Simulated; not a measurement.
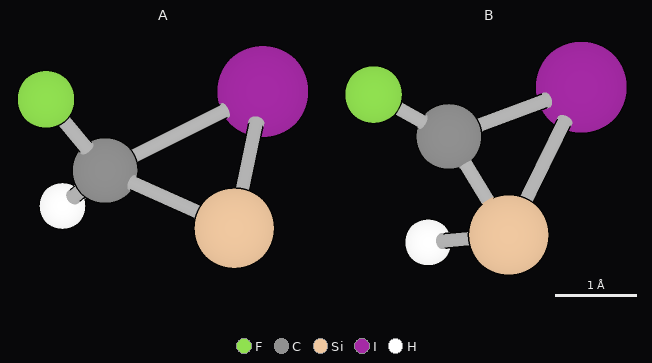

Two geometries of CHFISi (charge +1), drawn at one scale. One is the start of a relaxation, the other its converged end. The picture is a ball-and-stick view, seen at a tilt.

Level of theory: RKS PBE-D4/def2-SVP. Settings: force threshold 0.03 eV/Å; at most 250 steps.

Q: Which one is relaxed?

A: Structure A is the relaxed one. Over 13 accepted moves (15 points after the start) the energy falls by 124.9 kcal/mol. Largest force component: 23 eV/Å at the start, 0.016 eV/Å at the end. The line search rejected the trial steps at points 10, 13 of the run, counted from 0. The atom that moves furthest after the best rigid fit is the Si atom (0.76 Å). By element the largest moves are Si 0.76 Å, H 0.67 Å, C 0.55 Å, F 0.13 Å, I 0.12 Å. Some distances before and after: H–Si 1.610 → 2.762 Å, C–H 1.717 → 1.115 Å, C–Si 1.440 → 1.953 Å, C–I 2.197 → 2.404 Å. New bonds form, among them: C–H (1.72 → 1.11 Å). Bonds break, among them: H–Si (1.61 → 2.76 Å). Among the angles between lasting bonds that change: F–C–I 136.1° → 112.5°, F–C–Si 137.2° → 119.3°, Si–C–I 85.8° → 70.6°.

Timing: the run behind this (5 atoms in its input) took 23 s (wall time) on 2 threads of Arm Neoverse V2. Command: `dft run in.yaml --threads 2 --pin off --events-out ev --progress --plain --max-ram 4352MiB`. The host was shared, so the time is rough. The program was a development build.
